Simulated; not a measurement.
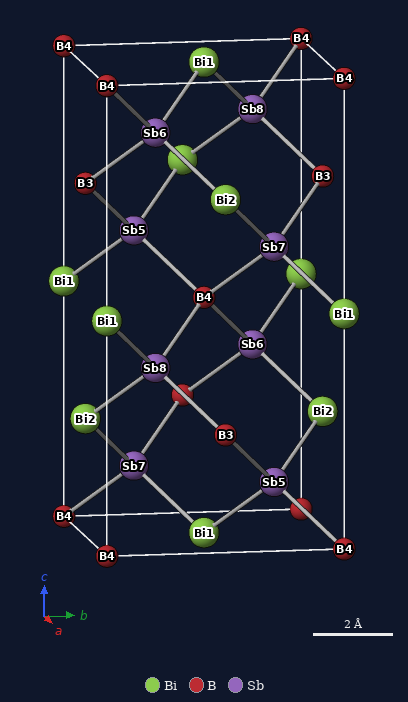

**Figure 1.** The input geometry (ball-and-stick view of the cell 2 times as large as that of the calculation, set on its symmetry axes, seen slightly off an axis; atoms are numbered from 1 in the order of the input). An atom can appear more than once, as a periodic image.

**Run report: BiSb2B, geometry relaxation (part 1 of 3)**

System: BiSb2B (I-42d, 8 atoms in the cell).
Method: DFT, PBEsol, plane waves, PAW, no spin polarisation.

The structure was built on a prototype by a generator; it need not be a known phase. Figures and captions count atoms from 1; the log counts them from 0 in places.

What the program printed
```
Engine: dft, aarch64-unknown-linux-gnu
Pseudopotentials: kind: paw
Pseudopotential: Bi, paw, valence charge 15, recommended cutoff 420 eV (normal), Bi.paw
Pseudopotential: B, paw, valence charge 3, recommended cutoff 420 eV (normal), B.paw
Pseudopotential: Sb, paw, valence charge 15, recommended cutoff 420 eV (normal), Sb.paw
Functional definition: PBEsol
  exchange = pbesol_x
  correlation = pbesol_c
Crystal: 8 atoms, lattice volume = 225.454 Å³
Basis set: ecut = 420 eV, 4437 PW (Γ), exchange–correlation on 100×100×100 points (8 copies of the dense FFT grid, shifted against one another)
Bands: 58, of which v1, the nominal top of the filled ones, is band 48 counted from 1 (47 counted from 0)
Symmetry: 8 space group operations
Space group: I-42d (ITA 122), of the structure as read, at distance tolerance 6.1e-5 Å
k-points: 30 of 216 (time reversal used)
Non-local potential: Bi, projectors of the file, l = 0: 2, l = 1: 2, l = 2: 2, l = 3: 2
Non-local potential: B, projectors of the file, l = 0: 2, l = 1: 2, l = 2: 1
Non-local potential: Sb, projectors of the file, l = 0: 2, l = 1: 2, l = 2: 2, l = 3: 2
PAW form: soft (Blöchl's): semilocal exchange-correlation on the pseudo side does not see the compensation charge
PAW frozen core: Bi, regenerated for the run's functional, and the local potential with it (the file was generated under x = pbe(κ = 0.804, μ = 0.2195149727645171), c = pbe(β = 0.06672455060314922))
PAW frozen core: B, regenerated for the run's functional, and the local potential with it (the file was generated under x = pbe(κ = 0.804, μ = 0.2195149727645171), c = pbe(β = 0.06672455060314922))
PAW frozen core: Sb, regenerated for the run's functional, and the local potential with it (the file was generated under x = pbe(κ = 0.804, μ = 0.2195149727645171), c = pbe(β = 0.06672455060314922))
PAW one-centre angular grid: Bi, 590 points (default); XC on 64 Gauss nodes
PAW one-centre angular grid: B, 110 points (default); XC on 64 Gauss nodes
PAW one-centre angular grid: Sb, 590 points (default); XC on 64 Gauss nodes
Initial density: superposition of atomic densities (neutral atoms: chi_scale 0, normalization atom), corrected by the library's trained network
Initial wavefunctions: pseudopotential atomic-orbital guess
Functional: x = pbesol(κ = 0.804, μ = 0.12345679012345678), c = pbesol(β = 0.046)
SCF iter   1: F=—  HF=-50410.542731 eV  |F-HF|=—  |Δ(HF+E_count)|=         —  Δρ=6.39e-3  dr2=2.12e-1  ethr=1.77e-3  ⟨swp⟩=7.0  Hψ=7727  notcnv=0  defer=9
preconditioner: auto → LDOS  [metal: Δε(μ)=0.026 eV  Ē_g=7.999 eV  σ=0.030 eV  W_gap=0.21  n_scr=60 (ndim 8)  ℏωp=14.8 eV  f_vac=0.019  D(μ)=6.20/eV (n_scr^D=36)  β→1.0]
SCF iter   2: F=—  HF=-50410.499517 eV  |F-HF|=—  |Δ(HF+E_count)|=   4.32e-2  Δρ=2.23e-3  dr2=2.32e-2  ethr=2.21e-4  ⟨swp⟩=3.2  Hψ=3266  notcnv=0  defer=84
SCF iter   3: F=—  HF=-50410.497272 eV  |F-HF|=—  |Δ(HF+E_count)|=   2.25e-3  Δρ=1.49e-3  dr2=4.37e-3  ethr=2.41e-5  ⟨swp⟩=2.3  Hψ=3328  notcnv=0  defer=84
SCF iter   4: F=—  HF=-50410.494948 eV  |F-HF|=—  |Δ(HF+E_count)|=   2.32e-3  Δρ=1.95e-4  dr2=1.34e-4  ethr=4.56e-6  ⟨swp⟩=2.0  Hψ=3112  notcnv=0  defer=84
SCF iter   5: F=—  HF=-50410.494940 eV  |F-HF|=—  |Δ(HF+E_count)|=   7.86e-6  Δρ=1.00e-4  dr2=2.41e-5  ethr=1.39e-7  ⟨swp⟩=2.0  Hψ=3114  notcnv=0  defer=84
SCF iter   6: F=—  HF=-50410.494916 eV  |F-HF|=—  |Δ(HF+E_count)|=   2.45e-5  Δρ=1.96e-5  dr2=1.30e-6  ethr=2.51e-8  ⟨swp⟩=2.0  Hψ=3131  notcnv=0  defer=84
SCF iter   7: F=-50410.494916 eV  HF=-50410.494916 eV  |F-HF|=3.59e-9  |Δ(HF+E_count)|=   2.23e-7  Δρ=3.22e-6  dr2=3.94e-8  ethr=1.04e-10  ⟨swp⟩=4.0  Hψ=7466  notcnv=0
SCF 1 converged in 7 iterations: F = -50410.494916 eV  dr2 = 3.94e-8
  greatest PAW one-centre occupation: 0.997 electrons in one spin orbital (limit 2), on the Sb atom at site 4 (counted from 0), in its partial waves of l = 2
relax step   1: F+E_penalty+E_count = -50410.49491590 eV  Δ(F+E_penalty+E_count) = +0.000e0 eV  max|allowed force component| = 5.226e0 eV/Å  Δτ_max = 0.0000 Å  P = +10.309 GPa  Ω = 225.454 Å³  (7 SCF iters, dr2 threshold 1.00e-7 eV, accepted)
Crystal: 8 atoms, lattice volume = 234.641 Å³
Basis set: ecut = 420 eV, 4589 PW (Γ), exchange–correlation on 100×100×100 points (8 copies of the dense FFT grid, shifted against one another)
Initial density: handed on by an earlier stage of this run
Initial wavefunctions: those handed on with the density
iter 1 solved again at ethr=8.95e-5 eV; its pass at ethr=3.10e-3 eV (dr2=8.59e-2 eV) is discarded
SCF iter   1: F=—  HF=-50414.273940 eV  |F-HF|=—  |Δ(HF+E_count)|=         —  Δρ=6.83e-3  dr2=8.66e-2  ethr=8.95e-5  ⟨swp⟩=2.8  Hψ=9579  notcnv=0
preconditioner: auto → LDOS  [metal: Δε(μ)=0.011 eV  Ē_g=7.756 eV  σ=0.030 eV  W_gap=0.09  n_scr=60 (ndim 8)  ℏωp=14.5 eV  f_vac=0.020  D(μ)=4.06/eV (n_scr^D=22)  β→1.0]
SCF iter   2: F=—  HF=-50414.257184 eV  |F-HF|=—  |Δ(HF+E_count)|=   1.68e-2  Δρ=1.52e-3  dr2=3.92e-3  ethr=8.95e-5  ⟨swp⟩=4.0  Hψ=3689  notcnv=0
SCF iter   3: F=—  HF=-50414.256804 eV  |F-HF|=—  |Δ(HF+E_count)|=   3.80e-4  Δρ=5.81e-4  dr2=8.61e-4  ethr=4.09e-6  ⟨swp⟩=2.0  Hψ=3444  notcnv=0
SCF iter   4: F=—  HF=-50414.256504 eV  |F-HF|=—  |Δ(HF+E_count)|=   3.00e-4  Δρ=1.14e-4  dr2=3.48e-5  ethr=8.96e-7  ⟨swp⟩=2.0  Hψ=3186  notcnv=0
SCF iter   5: F=—  HF=-50414.256475 eV  |F-HF|=—  |Δ(HF+E_count)|=   2.99e-5  Δρ=4.10e-5  dr2=4.02e-6  ethr=3.63e-8  ⟨swp⟩=2.0  Hψ=3189  notcnv=0
SCF iter   6: F=-50414.256474 eV  HF=-50414.256474 eV  |F-HF|=1.02e-7  |Δ(HF+E_count)|=   4.23e-7  Δρ=7.99e-6  dr2=1.62e-7  ethr=8.33e-10  ⟨swp⟩=5.0  Hψ=6759  notcnv=0
SCF 2 converged in 6 iterations: F = -50414.256474 eV  dr2 = 1.62e-7
  greatest PAW one-centre occupation: 0.997 electrons in one spin orbital (limit 2), on the Sb atom at site 6 (counted from 0), in its partial waves of l = 2
relax step   2: F+E_penalty+E_count = -50414.25647420 eV  Δ(F+E_penalty+E_count) = -3.762e0 eV  max|allowed force component| = 3.441e0 eV/Å  Δτ_max = 0.1950 Å  P = +2.470 GPa  Ω = 234.641 Å³  energy of the carried Pulay correction = -2.461e-3 eV  (6 SCF iters, dr2 threshold 8.00e-7 eV, accepted)
Crystal: 8 atoms, lattice volume = 230.603 Å³
Basis set: ecut = 420 eV, 4525 PW (Γ), exchange–correlation on 100×100×100 points (8 copies of the dense FFT grid, shifted against one another)
iter 1 solved again at ethr=1.94e-4 eV; its pass at ethr=3.10e-3 eV (dr2=1.87e-1 eV) is discarded
SCF iter   1: F=—  HF=-50416.453087 eV  |F-HF|=—  |Δ(HF+E_count)|=         —  Δρ=7.87e-3  dr2=1.88e-1  ethr=1.94e-4  ⟨swp⟩=2.4  Hψ=9478  notcnv=0
preconditioner: auto → LDOS  [metal: Δε(μ)=0.012 eV  Ē_g=7.781 eV  σ=0.030 eV  W_gap=0.10  n_scr=60 (ndim 8)  ℏωp=14.7 eV  f_vac=0.012  D(μ)=3.45/eV (n_scr^D=14)  β→1.0]
SCF iter   2: F=—  HF=-50416.416438 eV  |F-HF|=—  |Δ(HF+E_count)|=   3.66e-2  Δρ=1.67e-3  dr2=7.76e-3  ethr=1.94e-4  ⟨swp⟩=3.1  Hψ=2722  notcnv=0
SCF iter   3: F=—  HF=-50416.415435 eV  |F-HF|=—  |Δ(HF+E_count)|=   1.00e-3  Δρ=8.14e-4  dr2=1.96e-3  ethr=8.08e-6  ⟨swp⟩=2.1  Hψ=3482  notcnv=0
SCF iter   4: F=—  HF=-50416.414702 eV  |F-HF|=—  |Δ(HF+E_count)|=   7.33e-4  Δρ=1.11e-4  dr2=3.00e-5  ethr=2.04e-6  ⟨swp⟩=2.0  Hψ=3186  notcnv=0
SCF iter   5: F=—  HF=-50416.414685 eV  |F-HF|=—  |Δ(HF+E_count)|=   1.74e-5  Δρ=2.60e-5  dr2=1.59e-6  ethr=3.12e-8  ⟨swp⟩=2.0  Hψ=3191  notcnv=0
SCF iter   6: F=-50416.414685 eV  HF=-50416.414685 eV  |F-HF|=1.11e-7  |Δ(HF+E_count)|=   7.51e-7  Δρ=8.61e-6  dr2=1.64e-7  ethr=8.33e-10  ⟨swp⟩=5.0  Hψ=5776  notcnv=0
SCF 3 converged in 6 iterations: F = -50416.414685 eV  dr2 = 1.64e-7
  greatest PAW one-centre occupation: 0.996 electrons in one spin orbital (limit 2), on the Sb atom at site 6 (counted from 0), in its partial waves of l = 2
relax step   3: F+E_penalty+E_count = -50416.41468521 eV  Δ(F+E_penalty+E_count) = -2.158e0 eV  max|allowed force component| = 1.963e0 eV/Å  Δτ_max = 0.1947 Å  P = -0.331 GPa  Ω = 230.603 Å³  energy of the carried Pulay correction = -1.392e-3 eV  (6 SCF iters, dr2 threshold 8.00e-7 eV, accepted)
Crystal: 8 atoms, lattice volume = 220.841 Å³
Basis set: ecut = 420 eV, 4267 PW (Γ), exchange–correlation on 100×100×100 points (8 copies of the dense FFT grid, shifted against one another)
iter 1 solved again at ethr=3.13e-4 eV; its pass at ethr=3.10e-3 eV (dr2=3.01e-1 eV) is discarded
SCF iter   1: F=—  HF=-50417.605914 eV  |F-HF|=—  |Δ(HF+E_count)|=         —  Δρ=9.73e-3  dr2=3.08e-1  ethr=3.13e-4  ⟨swp⟩=2.2  Hψ=8928  notcnv=0
preconditioner: auto → Kerker (q_TF=auto, 2.375 Å⁻¹)  [metal: Δε(μ)=0.051 eV  Ē_g=7.899 eV  σ=0.030 eV  W_gap=0.38  n_scr=60 (ndim 8)  ℏωp=15.0 eV  f_vac=0.002  D(μ)=2.74/eV (n_scr^D=14)]
SCF iter   2: F=—  HF=-50417.546722 eV  |F-HF|=—  |Δ(HF+E_count)|=   5.92e-2  Δρ=4.41e-3  dr2=5.08e-2  ethr=3.13e-4  ⟨swp⟩=2.8  Hψ=2432  notcnv=0
SCF iter   3: F=—  HF=-50417.537789 eV  |F-HF|=—  |Δ(HF+E_count)|=   8.93e-3  Δρ=9.62e-4  dr2=1.78e-3  ethr=5.30e-5  ⟨swp⟩=3.0  Hψ=2512  notcnv=0
SCF iter   4: F=—  HF=-50417.538027 eV  |F-HF|=—  |Δ(HF+E_count)|=   2.39e-4  Δρ=1.70e-4  dr2=1.37e-4  ethr=1.86e-6  ⟨swp⟩=2.0  Hψ=1923  notcnv=0
SCF iter   5: F=—  HF=-50417.538032 eV  |F-HF|=—  |Δ(HF+E_count)|=   4.95e-6  Δρ=6.73e-5  dr2=2.40e-5  ethr=1.43e-7  ⟨swp⟩=2.7  Hψ=2956  notcnv=0
SCF iter   6: F=—  HF=-50417.538033 eV  |F-HF|=—  |Δ(HF+E_count)|=   5.68e-7  Δρ=1.97e-5  dr2=1.59e-6  ethr=2.50e-8  ⟨swp⟩=2.6  Hψ=2838  notcnv=0
SCF iter   7: F=-50417.538033 eV  HF=-50417.538033 eV  |F-HF|=1.81e-8  |Δ(HF+E_count)|=   1.29e-7  Δρ=6.87e-6  dr2=1.83e-7  ethr=8.33e-10  ⟨swp⟩=4.8  Hψ=5504  notcnv=0
SCF 4 converged in 7 iterations: F = -50417.538033 eV  dr2 = 1.83e-7
relax step   4: F+E_penalty+E_count = -50417.53803292 eV  Δ(F+E_penalty+E_count) = -1.123e0 eV  max|allowed force component| = 3.926e-1 eV/Å  Δτ_max = 0.1948 Å  P = -0.169 GPa  Ω = 220.841 Å³  energy of the carried Pulay correction = +1.274e-3 eV  (7 SCF iters, dr2 threshold 8.00e-7 eV, accepted)
Crystal: 8 atoms, lattice volume = 217.573 Å³
Basis set: ecut = 420 eV, 4235 PW (Γ), exchange–correlation on 100×100×100 points (8 copies of the dense FFT grid, shifted against one another)
iter 1 solved again at ethr=7.20e-5 eV; its pass at ethr=3.10e-3 eV (dr2=6.91e-2 eV) is discarded
SCF iter   1: F=—  HF=-50417.770466 eV  |F-HF|=—  |Δ(HF+E_count)|=         —  Δρ=4.67e-3  dr2=7.01e-2  ethr=7.20e-5  ⟨swp⟩=2.9  Hψ=9426  notcnv=0
preconditioner: auto → Kerker (q_TF=auto, 2.381 Å⁻¹)  [metal: Δε(μ)=0.052 eV  Ē_g=7.931 eV  σ=0.030 eV  W_gap=0.39  n_scr=60 (ndim 8)  ℏωp=15.1 eV  f_vac=0.000  D(μ)=3.59/eV (n_scr^D=14)]
SCF iter   2: F=—  HF=-50417.757877 eV  |F-HF|=—  |Δ(HF+E_count)|=   1.26e-2  Δρ=2.22e-3  dr2=1.33e-2  ethr=7.20e-5  ⟨swp⟩=2.4  Hψ=2413  notcnv=0
SCF iter   3: F=—  HF=-50417.755904 eV  |F-HF|=—  |Δ(HF+E_count)|=   1.97e-3  Δρ=5.09e-4  dr2=6.19e-4  ethr=1.39e-5  ⟨swp⟩=2.1  Hψ=2424  notcnv=0
SCF iter   4: F=—  HF=-50417.755999 eV  |F-HF|=—  |Δ(HF+E_count)|=   9.48e-5  Δρ=1.04e-4  dr2=5.46e-5  ethr=6.45e-7  ⟨swp⟩=2.2  Hψ=2009  notcnv=0
SCF iter   5: F=—  HF=-50417.756006 eV  |F-HF|=—  |Δ(HF+E_count)|=   6.80e-6  Δρ=3.97e-5  dr2=7.88e-6  ethr=5.68e-8  ⟨swp⟩=2.8  Hψ=3196  notcnv=0
SCF iter   6: F=-50417.756005 eV  HF=-50417.756005 eV  |F-HF|=1.07e-8  |Δ(HF+E_count)|=   3.00e-7  Δρ=1.13e-5  dr2=4.01e-7  ethr=8.33e-10  ⟨swp⟩=3.1  Hψ=7105  notcnv=0
SCF 5 converged in 6 iterations: F = -50417.756005 eV  dr2 = 4.01e-7
  greatest PAW one-centre occupation: 0.996 electrons in one spin orbital (limit 2), on the Sb atom at site 5 (counted from 0), in its partial waves of l = 2
relax step   5: F+E_penalty+E_count = -50417.75600529 eV  Δ(F+E_penalty+E_count) = -2.180e-1 eV  max|allowed force component| = 2.661e-1 eV/Å  Δτ_max = 0.0673 Å  P = -0.142 GPa  Ω = 217.573 Å³  energy of the carried Pulay correction = +2.193e-3 eV  (6 SCF iters, dr2 threshold 8.00e-7 eV, accepted)
Crystal: 8 atoms, lattice volume = 217.169 Å³
Basis set: ecut = 420 eV, 4241 PW (Γ), exchange–correlation on 100×100×100 points (8 copies of the dense FFT grid, shifted against one another)
iter 1 solved again at ethr=8.48e-6 eV; its pass at ethr=3.10e-3 eV (dr2=8.14e-3 eV) is discarded
SCF iter   1: F=—  HF=-50417.851838 eV  |F-HF|=—  |Δ(HF+E_count)|=         —  Δρ=1.70e-3  dr2=7.71e-3  ethr=8.48e-6  ⟨swp⟩=2.9  Hψ=9918  notcnv=0
preconditioner: auto → Kerker (q_TF=auto, 2.381 Å⁻¹)  [metal: Δε(μ)=0.020 eV  Ē_g=7.933 eV  σ=0.030 eV  W_gap=0.17  n_scr=60 (ndim 8)  ℏωp=15.1 eV  f_vac=0.000  D(μ)=3.70/eV (n_scr^D=14)]
SCF iter   2: F=—  HF=-50417.851300 eV  |F-HF|=—  |Δ(HF+E_count)|=   5.37e-4  Δρ=1.02e-3  dr2=2.44e-3  ethr=8.04e-6  ⟨swp⟩=1.1  Hψ=1743  notcnv=0
SCF iter   3: F=—  HF=-50417.851284 eV  |F-HF|=—  |Δ(HF+E_count)|=   1.62e-5  Δρ=2.03e-4  dr2=1.11e-4  ethr=2.54e-6  ⟨swp⟩=2.0  Hψ=2030  notcnv=0
SCF iter   4: F=—  HF=-50417.851292 eV  |F-HF|=—  |Δ(HF+E_count)|=   8.49e-6  Δρ=5.09e-5  dr2=1.14e-5  ethr=1.16e-7  ⟨swp⟩=2.2  Hψ=2221  notcnv=0
SCF iter   5: F=—  HF=-50417.851294 eV  |F-HF|=—  |Δ(HF+E_count)|=   1.43e-6  Δρ=1.67e-5  dr2=1.01e-6  ethr=1.18e-8  ⟨swp⟩=3.0  Hψ=3266  notcnv=0
SCF iter   6: F=-50417.851294 eV  HF=-50417.851294 eV  |F-HF|=8.41e-9  |Δ(HF+E_count)|=   1.96e-8  Δρ=5.57e-6  dr2=7.26e-8  ethr=8.33e-10  ⟨swp⟩=4.1  Hψ=5308  notcnv=0
SCF 6 converged in 6 iterations: F = -50417.851294 eV  dr2 = 7.26e-8
relax step   6: F+E_penalty+E_count = -50417.85129387 eV  Δ(F+E_penalty+E_count) = -9.529e-2 eV  max|allowed force component| = 3.045e-1 eV/Å  Δτ_max = 0.0077 Å  P = -0.575 GPa  Ω = 217.169 Å³  energy of the carried Pulay correction = +2.307e-3 eV  (6 SCF iters, dr2 threshold 8.00e-7 eV, accepted)
Crystal: 8 atoms, lattice volume = 214.186 Å³
Basis set: ecut = 420 eV, 4193 PW (Γ), exchange–correlation on 100×100×100 points (8 copies of the dense FFT grid, shifted against one another)
iter 1 solved again at ethr=1.39e-5 eV; its pass at ethr=3.10e-3 eV (dr2=1.33e-2 eV) is discarded
SCF iter   1: F=—  HF=-50417.974322 eV  |F-HF|=—  |Δ(HF+E_count)|=         —  Δρ=2.53e-3  dr2=1.33e-2  ethr=1.39e-5  ⟨swp⟩=2.9  Hψ=10205  notcnv=0
preconditioner: auto → Resta (q_TF=auto, 2.387 Å⁻¹)  ε∞=4.7  [insulator: Δε(μ)=0.097 eV  Ē_g=7.961 eV  σ=0.030 eV  W_gap=0.65  n_scr=58 (ndim 8)  ℏωp=15.2 eV  f_vac=0.000  D(μ)=2.82/eV (n_scr^D=14)  ε∞_Penn≈4.7]
SCF iter   2: F=—  HF=-50417.973477 eV  |F-HF|=—  |Δ(HF+E_count)|=   8.45e-4  Δρ=1.48e-3  dr2=3.85e-3  ethr=1.38e-5  ⟨swp⟩=1.5  Hψ=1774  notcnv=0
SCF iter   3: F=—  HF=-50417.973582 eV  |F-HF|=—  |Δ(HF+E_count)|=   1.04e-4  Δρ=3.25e-4  dr2=3.50e-4  ethr=4.01e-6  ⟨swp⟩=1.0  Hψ=1741  notcnv=0
SCF iter   4: F=—  HF=-50417.973582 eV  |F-HF|=—  |Δ(HF+E_count)|=   4.88e-7  Δρ=7.58e-5  dr2=1.71e-5  ethr=3.65e-7  ⟨swp⟩=2.0  Hψ=2112  notcnv=0
SCF iter   5: F=—  HF=-50417.973587 eV  |F-HF|=—  |Δ(HF+E_count)|=   5.21e-6  Δρ=2.09e-5  dr2=1.59e-6  ethr=1.78e-8  ⟨swp⟩=2.0  Hψ=2232  notcnv=0
SCF iter   6: F=-50417.973587 eV  HF=-50417.973587 eV  |F-HF|=5.22e-9  |Δ(HF+E_count)|=   1.41e-8  Δρ=6.42e-6  dr2=1.16e-7  ethr=8.33e-10  ⟨swp⟩=4.9  Hψ=5970  notcnv=0
SCF 7 converged in 6 iterations: F = -50417.973587 eV  dr2 = 1.16e-7
  greatest PAW one-centre occupation: 0.996 electrons in one spin orbital (limit 2), on the Sb atom at site 4 (counted from 0), in its partial waves of l = 2
relax step   7: F+E_penalty+E_count = -50417.97358737 eV  Δ(F+E_penalty+E_count) = -1.223e-1 eV  max|allowed force component| = 1.134e-1 eV/Å  Δτ_max = 0.0353 Å  P = -0.930 GPa  Ω = 214.186 Å³  energy of the carried Pulay correction = +3.159e-3 eV  (6 SCF iters, dr2 threshold 8.00e-7 eV, accepted)
Crystal: 8 atoms, lattice volume = 207.089 Å³
Basis set: ecut = 420 eV, 4015 PW (Γ), exchange–correlation on 100×100×100 points (8 copies of the dense FFT grid, shifted against one another)
iter 1 solved again at ethr=3.80e-5 eV; its pass at ethr=3.10e-3 eV (dr2=3.65e-2 eV) is discarded
```

The PBEsol relaxation behind this (8 atoms in its input) took 2.3 min of wall time on 4 threads of Arm Neoverse V1, with a peak memory of 0.81 GiB. Launch command: `dft run input.yaml --threads 4 --pin off --max-ram 4608MiB --backend cpu --events-out ev --progress --plain --runs-dir out`. The host was shared with other jobs. The program was a development build.
